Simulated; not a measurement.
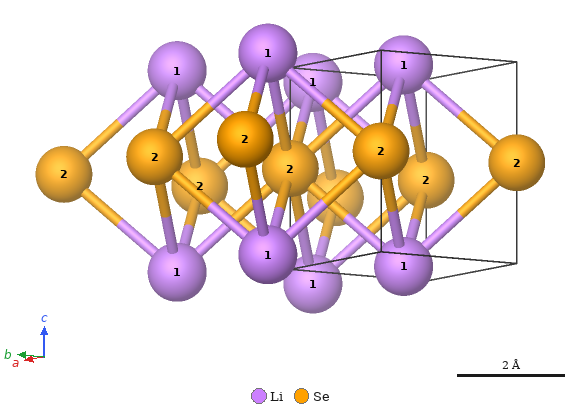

Starting structure of a crystal of LiSe (a generated structure, set up in P4/mmm). The picture is a ball-and-stick view of the cell of the calculation, repeated 2 × 2 × 1 with one cell outlined, seen from a free direction.

All numbers below come from DFT PBE, scalar-relativistic, plane waves, PAW; settings changed.

The input:
```yaml
crystal:
  lattice:
    - [3.0593618369, 0.0, 0.0]
    - [0.0, 3.0593618369, 0.0]
    - [0.0, 0.0, 3.8095920717]
  atoms:
    - { symbol: Li, position: [0.5, 0.5, 0.0] }
    - { symbol: Se, position: [0.0, 0.0, 0.5] }
basis:
  ecutwfc: "40.4 Ry"
  ecutrho_ratio: 12
kpoints:
  mp_grid: { grid: [18, 18, 14] }
hamiltonian:
  xc: pbe
scf:
  occupations: { method: gaussian, width: 0.1 }
output:
  forces: true
  eigenvalues: true
  stress: true
relax:
  adjacent_minimum: "off"
  f_tol: 0.01
  max_steps: 80
  cell: { stress_tol: 0.05 }
```

Run as
```bash
dft run input.yaml --threads 1 --pin off --max-ram 2048MiB --backend cpu --events-out ev --progress --plain --runs-dir out
```

> Predict the outcome.

The energy falls by 0.4 meV per cell of the calculation in 2 accepted moves (3 points after the start). All forces vanish by symmetry, so only the cell relaxes. Pressure: −0.05 GPa at the start and 0.02 GPa at the end. The SCF was repeated once at an unchanged geometry on a basis and grid sized afresh for the cell, which shifted the energy by less than 0.05 meV per cell of the calculation at most. No atom moves by more than 0.005 Å relative to the cell. Cell: a = b 3.059 → 3.065 Å (+0.2 %), c 3.810 → 3.786 Å (−0.6 %). Volume −0.3 %. Some distances before and after: Li1–Se2 2.882 → 2.877 Å. The space group stays P4/mmm (No. 123). The run took 78 s on 1 thread of Intel(R) Xeon(R) Platinum 8375C CPU @ 2.90GHz (Ice Lake), on a shared host, peak memory 0.81 GiB.

Final geometry:

```
Li Se
1.0
     3.06452    0.00000    0.00000
     0.00000    3.06452    0.00000
     0.00000    0.00000    3.78622
Li Se
1 1
Direct
  0.50000 0.50000 0.00000
  0.00000 0.00000 0.50000
```
